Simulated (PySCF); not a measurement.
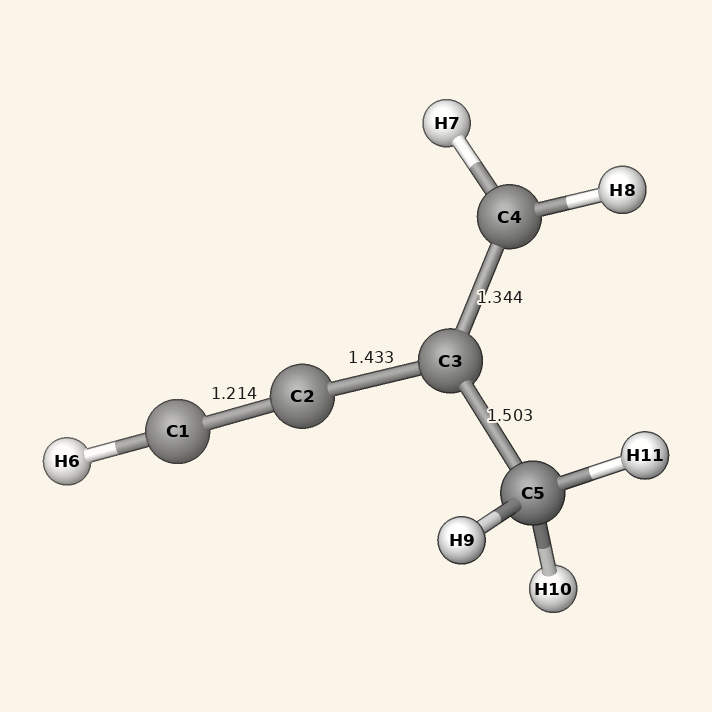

The numbers beside the sticks are distances in Å. Sticks don't show bond order. The computed structure is the end point of a PBE0-D3(BJ)/def2-SVP optimisation. No frequency run is at hand to confirm it as a minimum.

Assign a bond order to each marked bond.

Answer. C1–C2 triple; C2–C3 single; C3–C4 double; C3–C5 single.

Write the SMILES.

Answer. C#CC(=C)C

Cost: the PBE0-D3(BJ)/def2-SVP geometry optimisation behind this (11 atoms in its input) took 22 s of wall time on one thread (processor not recorded).
